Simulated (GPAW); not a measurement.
## 1T-CrO2 monolayer: dipole along the normal against field, fitted and tested on a withheld row

System: 1T-CrO2 monolayer, 2 O and 1 Cr in the cell. Cell as run: a = 2.867, b = 2.867, c = 15.966 Å, angles 90.0, 90.0, 120.0°, 3 atoms. From the study “Screening of a field by 1T-CrO2 monolayer”.

Method: GPAW, PAW setups; layer in a repeated cell with vacuum, relaxation of atoms and in-plane cell; induced dipole against applied field (GPAW 26.7.0). Settings shared by all rows: cutoff 500 eV. One magnetic start was tried; another order may lie lower. The layer's cell and atoms come from the relaxation; spin-orbit coupling and temperature are left out.

Computed values, one withheld:

```tsv
field (V/Å)	dipole along the normal (e·Å)
-0.2	-0.02445
-0.1	-0.01222
-0.05	-0.00611
0	0.00039
0.05	0.00611
0.1	0.01222
0.2	?
0.3	0.03668
```

Fit the rows given and predict the dipole along the normal at field = 0.2 V/Å.

**Law.** In a weak field the induced dipole is proportional to the field, so the points should lie on a straight line whose intercept is the permanent dipole. In symbols, p = c0 + c1 F, with dipole along the normal in e·Å.

**Fit.** Least squares on 7 rows: the means are 0.0142857 for F and 0.00180286 for the value; the sums about the means are Sxx = 0.153571 and Sxy = 0.0187687. So c1 = Sxy/Sxx = 0.122215 and c0 = 0.00180286 − c1 × 0.0142857 = 5.6930e-5.

```tsv
field (V/Å)	computed	fit	computed − fit
-0.2	-0.02445	-0.024386	-0.000064
-0.1	-0.01222	-0.012165	-0.000055
-0.05	-0.00611	-0.006054	-0.000056
0	0.00039	0.000057	0.000333
0.05	0.00611	0.006168	-0.000058
0.1	0.01222	0.012278	-0.000058
0.3	0.03668	0.036721	-0.000041
```

The slope, 0.122 e Å²/V, is the response of the cell; times 14.40 eV Å it is a polarisability volume α of 1.76 Å³. Over the cell's area of 7.117 Å², 4πα/A = 3.11 Å, which in a slab model is d (1 − 1/ε).

**Prediction.** At field = 0.2 V/Å the law predicts 0.024500 e·Å. The computed value is 0.02445 e·Å, 0.000050 below the prediction (0.2 % of it). The row lies between fitted rows, so this is an interpolation. The miss is smaller than the rms residual of the fit, 0.000136.

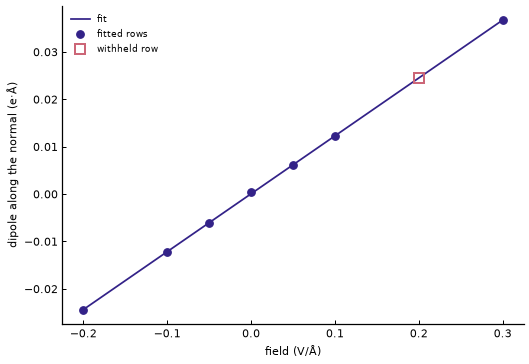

The rows, the fitted law and the withheld row.

Wall times in the study that this comes from, which may hold more runs than are used here (GPAW, whole script, PBE, spin-polarised, CrO2, 3 atoms, k-mesh 12×12, cutoff 500 eV): 8 runs, 15 to 58 s each, on 1 thread of AMD EPYC 9B45 (Zen 5), shared host.

[Logs are printed without paths, hosts, clocks, repeated set-up lines and the standing remarks that a program may print on its own settings, such as how far it seeks lower states.]

[Hosts, paths, dates, database ids (printed as entryN), source tags and the programs' standing remarks are cut or masked in the printed files.]
